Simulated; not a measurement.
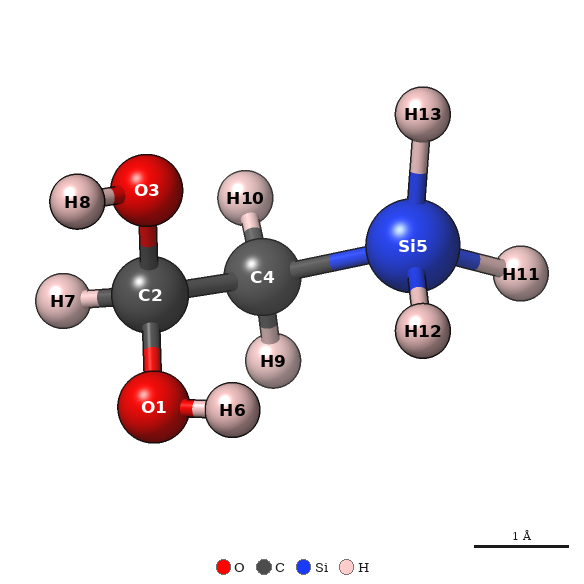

Orthographic view with a scale bar. The computed structure is the end point of a PBE0-D4/def2-TZVP optimisation.

Write Cartesian coordinates in Å in the frame of the picture: x to the right, y up, z towards the viewer, origin at the mean of the atomic positions.

```xyz
13
C2H8O2Si
O   -1.14  -1.38   0.68
C   -1.18  -0.19  -0.04
O   -1.21   0.93   0.82
C    0.02   0.00  -0.95
Si   1.63   0.34  -0.01
H   -0.30  -1.42   1.16
H   -2.10  -0.25  -0.62
H   -1.95   0.81   1.42
H    0.14  -0.89  -1.57
H   -0.16   0.85  -1.62
H    2.78   0.04  -0.91
H    1.74  -0.57   1.17
H    1.73   1.74   0.46
```

Run time: a run of the PBE0-D4/def2-TZVP relaxation behind this (13 atoms in its input) took 31 s of wall time on 4 threads of Arm Neoverse V1. The host was shared, so the time is rough. The program was a development build.
